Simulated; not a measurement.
The system is Al(111).

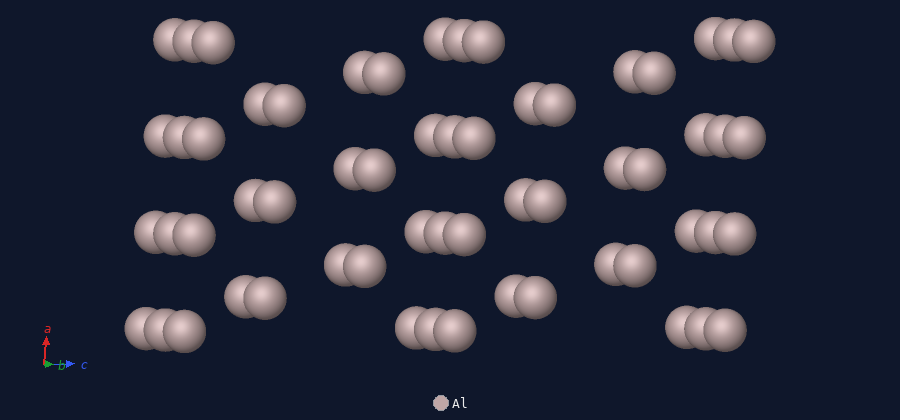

The structure (aluminium light grey). 3×2×1 cells are drawn. Some periodic images of atoms are drawn too.

The cell holds 7 atoms: 7 Al. Its edges and angles: a = 2.864 Å, b = 2.864 Å, c = 32.030 Å, α = 90.0°, β = 90.0°, γ = 60.0°. Vacuum lies along c.

```xyz
7
Lattice="2.8638 0.0000 0.0000 1.4319 2.4801 0.0000 0.0000 0.0000 32.0296" Properties=species:S:1:pos:R:3
Al    0.0000    0.0000    9.0000
Al    1.4319    0.8267   11.3383
Al    2.8638    1.6534   13.6765
Al    0.0000    0.0000   16.0148
Al    1.4319    0.8267   18.3531
Al    2.8638    1.6534   20.6913
Al    0.0000    0.0000   23.0296
```

Computed with an electronic-structure code: plane-wave DFT, PBE, built-in PAW. Run with metal Al, face 111, setting PBE, built-in PAW (420 eV).

Running mean over 2.338 Å of the planar mean; the ramp of the sawtooth is left out.

**Question.** Predict the electron's electrostatic potential energy less the Fermi level against z.

In the vacuum the potential turns flat, and its height over the Fermi level, 4.04 eV, is the work function of the face beside that plateau.

Electron's electrostatic potential energy less the Fermi level against z:

```tsv
z (Å)	electron's electrostatic potential energy less the Fermi level (eV)
5.0	4.03
7.5	1.02
10.0	-4.57
12.5	-4.61
15.0	-4.60
17.5	-4.61
20.0	-4.60
22.5	-4.55
25.0	2.86
27.5	4.04
```

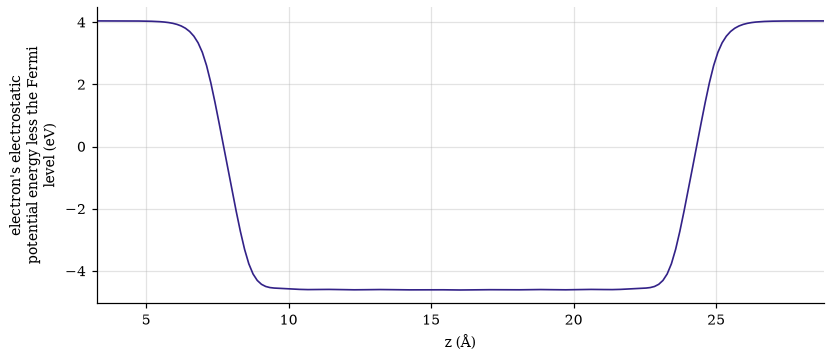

Electron's electrostatic potential energy less the Fermi level, plotted against z.

Wall times in the study that this comes from, which may hold more runs than are used here (Al, 7 atoms, k-mesh 16×16×1), all on 2 threads of Arm Neoverse V2, shared host:

| run | level | cutoff | wall time |
| --- | --- | --- | --- |
| SCF | PBE | 420 eV | 8.6 s |
| SCF | LDA | 420 eV | 8.1 s |
| SCF | PBEsol | 420 eV | 7.6 s |
| SCF | RPBE | 420 eV | 7.6 s |
| SCF | r2SCAN | 500 eV | 16 s |
| SCF | PBE | 570 eV | 12 s |
| SCF | PBE | 544.2 eV | 11 s |
| SCF | LDA | 598.7 eV | 12 s |
| relaxation of atoms | PBE | 420 eV | 13 s |

[Logs are printed without paths, hosts, clocks, repeated set-up lines and the standing remarks that a program may print on its own settings, such as how far it seeks lower states.]

[Hosts, paths, dates, database ids (printed as entryN), source tags and the programs' standing remarks are cut or masked in the printed files.]

[Maps of the electrostatic potential energy from the program leave out the sawtooth potential of an applied field or a dipole correction, so their vacuum need not be flat; planar profiles and work functions include it.]
